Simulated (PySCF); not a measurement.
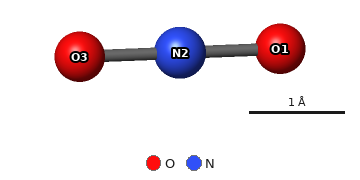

The input geometry (ball-and-stick view, seen at a tilt; atoms are numbered from 1 in the order of the input). Bond lengths as drawn: N–O 1.09 Å.

**NO2 (charge +1): geometry relaxation**

The run: geometry relaxation of NO2 (nitryl ion), charge +1, SMILES O=[N+]=O. Method and program: BP86/def2-SVP, RKS (PySCF 2.14.0).

The geometry comes from this level: GFN2-xTB symmetrised. Figures and captions count atoms from 1; the log counts them from 0 in places.

Input file (calc.py)
```python
import numpy
from pyscf import gto, dft, symm
from pyscf.hessian import thermo
from pyscf.geomopt.geometric_solver import kernel as optimise

mol = gto.M(
    atom=[
    ('O', (0.000000, 0.000000, -1.090823)),
    ('N', (0.000000, 0.000000, 0.000000)),
    ('O', (0.000000, 0.000000, 1.090823)),
],
    verbose=3,
    max_memory=1860,
    basis='def2-svp',
    charge=1,
)

myscf = dft.RKS(mol, xc='bp86')
myscf.conv_tol = 1e-10
myscf.grids.level = 4
converged, mol_eq = optimise(myscf, maxsteps=80)
print('converged:', converged)
print(mol_eq.tostring())

myscf.reset(mol_eq)
mol = mol_eq
myscf.kernel()
energy = myscf.e_tot
print('Final energy', energy)
hess = myscf.Hessian().kernel()
modes = thermo.harmonic_analysis(mol, hess)
print('frequencies (1/cm)', numpy.round(modes['freq_wavenumber'], 1))
symm.geom.TOLERANCE = 1e-3  # for the symmetry number
th = thermo.thermo(myscf, modes['freq_au'], 298.15, 101325)
thermo.dump_thermo(mol, th)
```

Run on 1 thread of Arm Neoverse V1, 24 GiB of memory available, shared host.

Launched with:
```bash
OMP_NUM_THREADS=1 python calc.py
```

The program's output
```
#|     Arguments passed to driver run_optimizer():      |#
customengine              <pyscf.geomopt.geometric_solver.PySCFEngine object>
maxiter                   80
----------------------------------------------------------
Custom engine selected.
Bonds will be generated from interatomic distances less than 1.20 times sum of covalent radii
9 internal coordinates being used (instead of 9 Cartesians)
Internal coordinate system (atoms numbered from 1):
Distance 1-2
Distance 2-3
LinearAngleX 1-2-3
LinearAngleY 1-2-3
Translation-X 1-3
Translation-Y 1-3
Translation-Z 1-3
Rotation-A 1-3
Rotation-B 1-3
Rotation-C 1-3
<class 'geometric.internal.Distance'> : 2
<class 'geometric.internal.LinearAngle'> : 2
<class 'geometric.internal.TranslationX'> : 1
<class 'geometric.internal.TranslationY'> : 1
<class 'geometric.internal.TranslationZ'> : 1
<class 'geometric.internal.RotationA'> : 1
<class 'geometric.internal.RotationB'> : 1
<class 'geometric.internal.RotationC'> : 1
> ===== Optimization Info: ====
> Job type: Energy minimization
> Maximum number of optimization cycles: 80
> Initial / maximum trust radius (Angstrom): 0.100 / 0.300
> Convergence Criteria:
> Will converge when all 5 criteria are reached:
>  |Delta-E| < 1.00e-06
>  RMS-Grad  < 3.00e-04
>  Max-Grad  < 4.50e-04
>  RMS-Disp  < 1.20e-03
>  Max-Disp  < 1.80e-03
> === End Optimization Info ===

Geometry optimization cycle 1
Cartesian coordinates (Angstrom)
 Atom        New coordinates             dX        dY        dZ
   O   0.000000   0.000000  -1.090823    0.000000  0.000000  0.000000
   N   0.000000   0.000000   0.000000    0.000000  0.000000  0.000000
   O   0.000000   0.000000   1.090823    0.000000  0.000000 -0.000000

WARN: Mole.unit (angstrom) is changed to Bohr

converged SCF energy = -204.58565729137
--------------- RKS_Scanner gradients ---------------
         x                y                z
0 O    -0.0000000000    -0.0000000000     0.1172842901
1 N     0.0000000000    -0.0000000000     0.0000000039
2 O    -0.0000000000     0.0000000000    -0.1172842940
----------------------------------------------
cycle 1: E = -204.585657291  dE = -204.586  norm(grad) = 0.165865
Step    0 : Gradient = 9.576e-02/1.173e-01 (rms/max) Energy = -204.5856572914
Hessian Eigenvalues: 5.00000e-02 5.00000e-02 5.00000e-02 ... 2.50000e-01 1.86305e+00 1.86305e+00

Geometry optimization cycle 2
Cartesian coordinates (Angstrom)
 Atom        New coordinates             dX        dY        dZ
   O   0.000000   0.000000  -1.124136    0.000000  0.000000 -0.033313
   N   0.000000   0.000000  -0.000000    0.000000  0.000000 -0.000000
   O   0.000000  -0.000000   1.124136    0.000000 -0.000000  0.033313
converged SCF energy = -204.594294712
--------------- RKS_Scanner gradients ---------------
         x                y                z
0 O     0.0000000000     0.0000000000     0.0238558463
1 N    -0.0000000000    -0.0000000000    -0.0000000024
2 O     0.0000000000     0.0000000000    -0.0238558439
----------------------------------------------
cycle 2: E = -204.594294712  dE = -0.00863742  norm(grad) = 0.0337373
Step    1 : Displace = 2.720e-02/3.331e-02 (rms/max) Trust = 1.000e-01 (=) Grad = 1.948e-02/2.386e-02 (rms/max) E (change) = -204.5942947120 (-8.637e-03) Quality = 1.170
Hessian Eigenvalues: 5.00000e-02 5.00000e-02 5.00000e-02 ... 2.50000e-01 1.48410e+00 1.86305e+00

Geometry optimization cycle 3
Cartesian coordinates (Angstrom)
 Atom        New coordinates             dX        dY        dZ
   O   0.000000   0.000000  -1.132642   -0.000000 -0.000000 -0.008506
   N   0.000000  -0.000000  -0.000000    0.000000 -0.000000  0.000000
   O   0.000000  -0.000000   1.132642    0.000000 -0.000000  0.008506
converged SCF energy = -204.594732187707
--------------- RKS_Scanner gradients ---------------
         x                y                z
0 O    -0.0000000000    -0.0000000000     0.0035765551
1 N     0.0000000000     0.0000000000     0.0000101774
2 O     0.0000000000    -0.0000000000    -0.0035867328
----------------------------------------------
cycle 3: E = -204.594732188  dE = -0.000437476  norm(grad) = 0.00506522
Step    2 : Displace = 6.945e-03/8.506e-03 (rms/max) Trust = 1.414e-01 (+) Grad = 2.924e-03/3.587e-03 (rms/max) E (change) = -204.5947321877 (-4.375e-04) Quality = 1.141
Hessian Eigenvalues: 5.00000e-02 5.00000e-02 5.00000e-02 ... 2.50000e-01 1.26128e+00 1.86305e+00

Geometry optimization cycle 4
Cartesian coordinates (Angstrom)
 Atom        New coordinates             dX        dY        dZ
   O   0.000000   0.000000  -1.134145    0.000000 -0.000000 -0.001502
   N   0.000000  -0.000000  -0.000001   -0.000000 -0.000000 -0.000001
   O   0.000000  -0.000000   1.134146   -0.000000 -0.000000  0.001503
converged SCF energy = -204.594742807891
--------------- RKS_Scanner gradients ---------------
         x                y                z
0 O     0.0000000000    -0.0000000000     0.0001414027
1 N    -0.0000000000     0.0000000000    -0.0000070583
2 O     0.0000000000    -0.0000000000    -0.0001343444
----------------------------------------------
cycle 4: E = -204.594742808  dE = -1.06202e-05  norm(grad) = 0.000195174
Step    3 : Displace = 1.227e-03/1.503e-03 (rms/max) Trust = 2.000e-01 (+) Grad = 1.127e-04/1.414e-04 (rms/max) E (change) = -204.5947428079 (-1.062e-05) Quality = 1.044
Hessian Eigenvalues: 5.00000e-02 5.00000e-02 5.00000e-02 ... 2.50000e-01 1.21273e+00 1.86305e+00

Geometry optimization cycle 5
Cartesian coordinates (Angstrom)
 Atom        New coordinates             dX        dY        dZ
   O   0.000000   0.000000  -1.134205    0.000000  0.000000 -0.000061
   N   0.000000  -0.000000  -0.000000    0.000000  0.000000  0.000001
   O   0.000000  -0.000000   1.134206    0.000000 -0.000000  0.000060
converged SCF energy = -204.594742818594
--------------- RKS_Scanner gradients ---------------
         x                y                z
0 O     0.0000000000     0.0000000000     0.0000025120
1 N    -0.0000000000     0.0000000000    -0.0000028019
2 O     0.0000000000     0.0000000000     0.0000002899
----------------------------------------------
cycle 5: E = -204.594742819  dE = -1.07027e-08  norm(grad) = 3.77421e-06
```

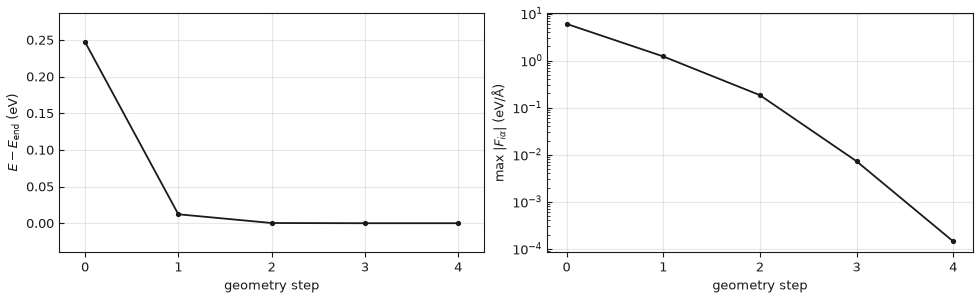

Progress of the relaxation, step by step (steps are counted from 0).

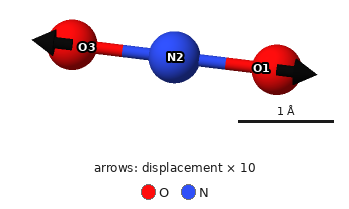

The starting structure with the displacements as black arrows, magnified 10 times (ball-and-stick view, seen at a tilt). The two geometries are laid on each other by the best rigid fit. The largest moves after the best rigid fit, 0.043 Å, are those of O1 and O3. N stays in place. Among the contacts that change: N2–O3 1.091 → 1.134 Å. The energy falls by 0.247 eV in 4 geometry steps. Largest force component: 6 eV/Å at the start, 0.00014 eV/Å at the end. (Atoms are counted from 1 in the order of the input.)

```
Step    4 : Displace = 4.912e-05/6.051e-05 (rms/max) Trust = 2.828e-01 (+) Grad = 2.179e-06/2.802e-06 (rms/max) E (change) = -204.5947428186 (-1.070e-08) Quality = 0.682
Hessian Eigenvalues: 5.00000e-02 5.00000e-02 5.00000e-02 ... 2.50000e-01 1.21273e+00 1.86305e+00
Converged! =D

converged: True
O           0.00000000        0.00000000       -1.13420507
N           0.00000000       -0.00000000       -0.00000044
O           0.00000000       -0.00000000        1.13420552
converged SCF energy = -204.594742818594
Final energy -204.59474281859363
frequencies (1/cm) [ 588.6  588.6 1410.7 2440.7]
temperature 298.1500 [K]
pressure 101325.00 [Pa]
Rotational constants [GHz] inf 12.27753 12.27753
Symmetry number 2
Zero-point energy (ZPE) 0.01146 [Eh]   30077.728 [J/mol]
                           tot       elec      trans        rot        vib
Entropy [J/mol/K]       214.821      0.000    156.497     54.322      4.003
Cv [J/mol/K]             30.059      0.000     12.472      8.314      9.273
Cp [J/mol/K]             38.373      0.000     20.786      8.314      9.273
Internal energy [J/mol]                      3718.434   2478.956  30970.038
Internal energy [Eh]   -204.58059  -204.59474
Enthalpy [J/mol]                             6197.391   2478.956  30970.038
Enthalpy [Eh]          -204.57964
Gibbs free energy [J/mol]                  -40462.132 -13717.032  29776.639
Gibbs free energy [Eh] -204.60404
```

Trajectory as extended XYZ (Å, eV, eV/Å), 5 frames, from step=0 to step=4
```
3
Properties=species:S:1:pos:R:3:forces:R:3 step=0 energy=-5567.05934
O     0.0000    0.0000   -1.0908    0.0000   0.0000  -6.0310
N     0.0000    0.0000    0.0000    0.0000   0.0000   0.0000
O     0.0000    0.0000    1.0908    0.0000   0.0000   6.0310
3
Properties=species:S:1:pos:R:3:forces:R:3 step=1 energy=-5567.29438
O     0.0000    0.0000   -1.1241    0.0000   0.0000  -1.2267
N     0.0000    0.0000    0.0000    0.0000   0.0000   0.0000
O     0.0000    0.0000    1.1241    0.0000   0.0000   1.2267
3
Properties=species:S:1:pos:R:3:forces:R:3 step=2 energy=-5567.30628
O     0.0000    0.0000   -1.1326    0.0000   0.0000  -0.1839
N     0.0000    0.0000    0.0000    0.0000   0.0000  -0.0005
O     0.0000    0.0000    1.1326    0.0000   0.0000   0.1844
3
Properties=species:S:1:pos:R:3:forces:R:3 step=3 energy=-5567.30657
O     0.0000    0.0000   -1.1341    0.0000   0.0000  -0.0073
N     0.0000    0.0000    0.0000    0.0000   0.0000   0.0004
O     0.0000    0.0000    1.1341    0.0000   0.0000   0.0069
3
Properties=species:S:1:pos:R:3:forces:R:3 step=4 energy=-5567.30657
O     0.0000    0.0000   -1.1342    0.0000   0.0000  -0.0001
N     0.0000    0.0000    0.0000    0.0000   0.0000   0.0001
O     0.0000    0.0000    1.1342    0.0000   0.0000   0.0000
```

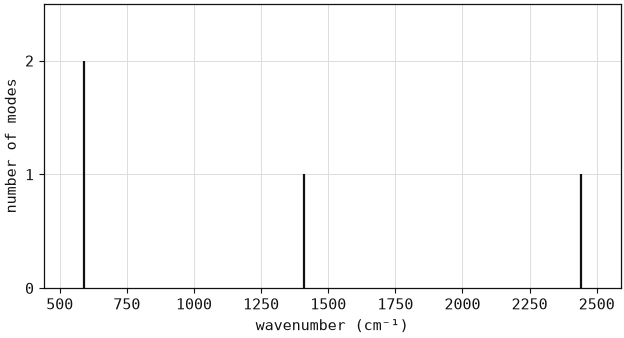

Harmonic vibrational wavenumbers from the force constants; neighbouring modes closer than 8 cm⁻¹ are counted in one stick. 4 modes from 589 to 2441 cm⁻¹, none imaginary.

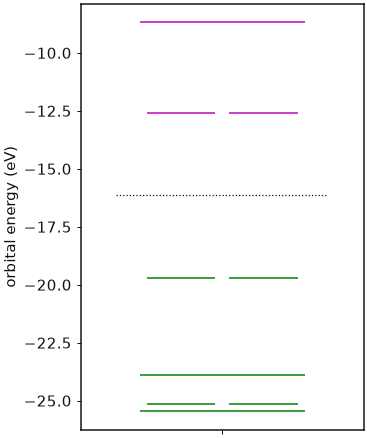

Orbital energies near the frontier; the dotted line parts filled from empty levels, and levels within 0.02 eV of each other stand side by side. Highest filled −19.69 eV, lowest empty −12.60 eV, 7.09 eV apart.

Key numbers

- outcome: converged
- total energy: −204.594743 hartree
- basis functions: 42
- HOMO: −19.69 eV
- LUMO: −12.60 eV
- zero-point energy: 0.011456 hartree
- wavenumbers, lowest and highest: 589 and 2441 cm⁻¹
- wall time: 26 s
- peak memory: 0.64 GiB

Notes

The record of the run, not the program, notes: dipole of an ion depends on the origin.
